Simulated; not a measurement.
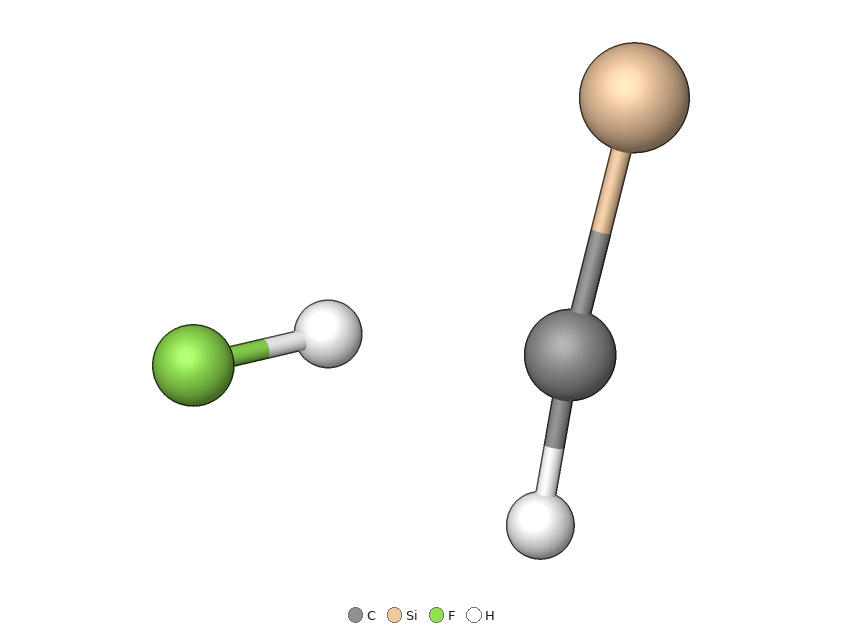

Ball-and-stick drawing of a structure.

Charge −1, singlet. Computed geometry: PBE0-D4/def2-TZVPD optimisation. No frequency run is at hand to confirm it as a minimum.

What does the picture show?

Formula CH₂FSi⁻. Judged by distances it falls into 2 fragments: CHSi, HF. This geometry has Cs symmetry. All atoms lie on one plane. Coordination: 1 C linear.

Timing: the PBE0-D4/def2-TZVPD run behind this (5 atoms in its input) took 16 s (wall time) on 2 threads of Arm Neoverse V1. The host was shared with other jobs. The program was a development build.
